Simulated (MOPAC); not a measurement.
# C2H3Cl (SMILES C=CCl): MNDO

Aim: the vertical ionisation energy of C2H3Cl at MNDO, from 2 runs. 

Program for the calculation: MOPAC 23.2.5.

19 further runs of the same task are left out: 19 set aside as unsound or not needed.

### 1 The structure to begin with

The species is C2H3Cl (6 atoms), meant as a singlet with charge 0. As SMILES, `C=CCl`. The shape was relaxed beforehand at MNDO.

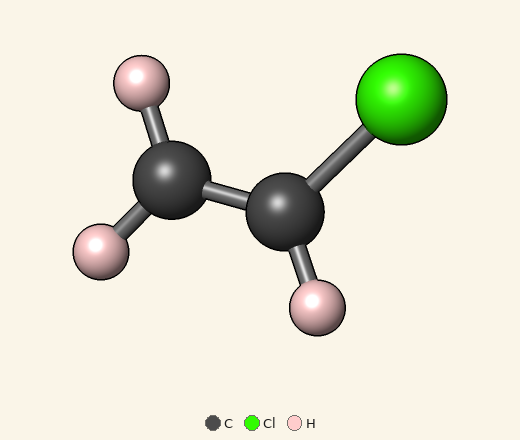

Viewed from a chosen angle; carbon dark grey, chlorine green, hydrogen pink.

### 2 The harmonic vibrations at MNDO

The input, mol.mop:

```
MNDO FORCE THERMO(298,398,100) THREADS=1 AUX(PRECISION=6)
C2H3Cl charge 0
C=CCl
C     -0.471416 +1     0.205291 +1    -0.544552 +1
C      0.383270 +1    -0.004424 +1     0.460211 +1
Cl     0.910827 +1    -1.603688 +1     0.941077 +1
H     -0.914466 +1    -0.582421 +1    -1.150605 +1
H     -0.785534 +1     1.210501 +1    -0.825616 +1
H      0.837865 +1     0.765086 +1     1.078247 +1
```

Started as:

```bash
$ mopac mol.mop
```

mol.out:

```text
MOPAC v23.2.5
MNDO CALCULATION RESULTS
[...]
           Empirical Formula: C2 H3 Cl  =     6 atoms
      MOLECULAR POINT GROUP   :   Cs
[...]
 DIPOLE           X         Y         Z       TOTAL
 POINT-CHG.    -1.106    -1.274    -0.000     1.687
 HYBRID        -0.000    -0.022     0.000     0.022
 SUM           -1.107    -1.296    -0.000     1.704
          GRADIENT NORM =   0.09360
[...]
          ZERO POINT ENERGY      28.178 KCAL/MOL
[...]
 FREQUENCY           388.15         C 1 -- C 2         +28.9% (206.2%)      0.0%
[...]
 FREQUENCY           585.68         C 1 -- H 5         +41.9% ( 90.9%)      0.0%
[...]
 FREQUENCY          1777.08         C 1 -- C 2         +46.6% (101.7%)     99.6%
[...]
 FREQUENCY          3392.56         C 1 -- H 5         +56.9% ( 77.3%)     98.8%
[...]
 FREQUENCY          3418.89         C 2 -- H 6         +82.4% ( 91.7%)    100.0%
[...]
 FREQUENCY          3431.59         C 1 -- H 4         +70.2% ( 83.1%)     98.4%
[...]
   TEMP. (K)   PARTITION FUNCTION   H.O.F.    ENTHALPY  HEAT CAPACITY ENTROPY
                                   KCAL/MOL   CAL/MOLE    CAL/K/MOL  CAL/K/MOL
 298.00  VIB.     0.1307D+01                   419.8066     4.4076     1.9414
         ROT.     0.2071D+05                   888.2803     2.9808    22.7308
         INT.     0.2708D+05                  1308.0869     7.3884    24.6722
         TRA.     0.4777D+27                  1480.4672     4.9680    38.3147
         TOT.                        4.906    2788.5541    12.3565    62.9869
 298.00  VIB.     0.1307D+01                   419.8066     4.4076     1.9414
         ROT.     0.2071D+05                   888.2803     2.9808    22.7308
[...]
           FORCE CONSTANT IN CARTESIAN COORDINATES (Millidynes/A)
    ATOM   CHEMICAL       X               Y               Z
   NUMBER   SYMBOL  FORCE CONSTANT  FORCE CONSTANT  FORCE CONSTANT
      1       C       15.019549        9.825147        2.264738
      2       C       14.642049        8.199772        1.852030
      3      Cl        2.012164        3.973491        0.160187
      4       H        2.692857        4.614278        0.383821
      5       H        2.412910        4.831940        0.369764
      6       H        2.835903        4.508765        0.374496
[...]
 * JOB ENDED NORMALLY *
[...]
```

It took 0.04 s on 1 thread of Intel Xeon 6975P-C (Granite Rapids), shared host.

### 3 The doublet cation: the energy at MNDO

The input, run.mop:

```
MNDO DOUBLET CHARGE=1 DISP 1SCF AUX(PRECISION=9) THREADS=1


C     -0.471416 +1     0.205291 +1    -0.544552 +1
C      0.383270 +1    -0.004424 +1     0.460211 +1
Cl     0.910827 +1    -1.603688 +1     0.941077 +1
H     -0.914466 +1    -0.582421 +1    -1.150605 +1
H     -0.785534 +1     1.210501 +1    -0.825616 +1
H      0.837865 +1     0.765086 +1     1.078247 +1
```

Started as:

```bash
$ mopac run.mop
```

run.out:

```text
MOPAC v23.2.5
MNDO CALCULATION RESULTS
[...]
           Empirical Formula: C2 H3 Cl  =     6 atoms
      MOLECULAR POINT GROUP   :   Cs
[...]
     SCF FIELD WAS ACHIEVED
[...]
                              SUM =        237.95985 KCAL/MOL = FINAL HEAT OF FORMATION
          TOTAL ENERGY            =       -642.37497 EV
          ELECTRONIC ENERGY       =      -1428.07751 EV
          CORE-CORE REPULSION     =        785.70254 EV
          COSMO AREA              =         92.98 SQUARE ANGSTROMS
          COSMO VOLUME            =         75.90 CUBIC ANGSTROMS
          IONIZATION POTENTIAL    =         18.083107 EV
          ALPHA SOMO LUMO (EV)    =        -18.083 -7.584
          BETA  SOMO LUMO (EV)    =        -18.802 -9.810
          NO. OF ALPHA ELECTRONS  =          9
          NO. OF BETA  ELECTRONS  =          8
          MOLECULAR WEIGHT        =         62.4987         POINT GROUP:  Cs
[...]
                             CARTESIAN COORDINATES
   1    C       -0.471416000     0.205291000    -0.544552000
   2    C        0.383270000    -0.004424000     0.460211000
   3   Cl        0.910827000    -1.603688000     0.941077000
   4    H       -0.914466000    -0.582421000    -1.150605000
   5    H       -0.785534000     1.210501000    -0.825616000
   6    H        0.837865000     0.765086000     1.078247000
           Empirical Formula: C2 H3 Cl  =     6 atoms
      MOLECULAR POINT GROUP   :   Cs
[...]
              NET ATOMIC CHARGES AND DIPOLE CONTRIBUTIONS
  ATOM NO.   TYPE          CHARGE      No. of ELECS.   s-Pop       p-Pop
    1          C           0.238983        3.7610     1.26591     2.49511
    2          C           0.192513        3.8075     1.27163     2.53586
    3         Cl           0.143257        6.8567     1.98699     4.86975
    4          H           0.133693        0.8663     0.86631
    5          H           0.133762        0.8662     0.86624
    6          H           0.157793        0.8422     0.84221
 DIPOLE           X         Y         Z       TOTAL
 POINT-CHG.    -2.350     4.188    -2.421     5.378
 HYBRID        -0.001     0.031     0.002     0.031
 SUM           -2.351     4.219    -2.419     5.402
[...]
                    (S**2)  =    0.753780
[...]
 * JOB ENDED NORMALLY *
[...]
```

Run time: 0.02 s. Hardware: 1 thread of Intel Xeon 6975P-C (Granite Rapids), shared host.

### 4 Summary of results

At MNDO:

```
                                          quantity           value
                    run 2, MNDO: heat of formation    4.9 kcal/mol
           run 2, MNDO: lowest harmonic wavenumber        388 cm⁻¹
          run 2, MNDO: highest harmonic wavenumber       3432 cm⁻¹
                    run 2, MNDO: zero-point energy    117.9 kJ/mol
                      doublet cation: total energy    -23.60684 Eh
        doublet cation: HOMO energy (over α and β)       -18.08 eV
        doublet cation: LUMO energy (over α and β)        -9.81 eV
                 doublet cation: heat of formation  238.0 kcal/mol
                              doublet cation: ⟨S²⟩           0.754
vertical ionisation energy (to the doublet cation)       10.106 eV
```

The vertical ionisation energy comes to 10.11 eV (975 kJ/mol). All 12 modes (run 2, MNDO) are real, so the shape is a minimum at this level.
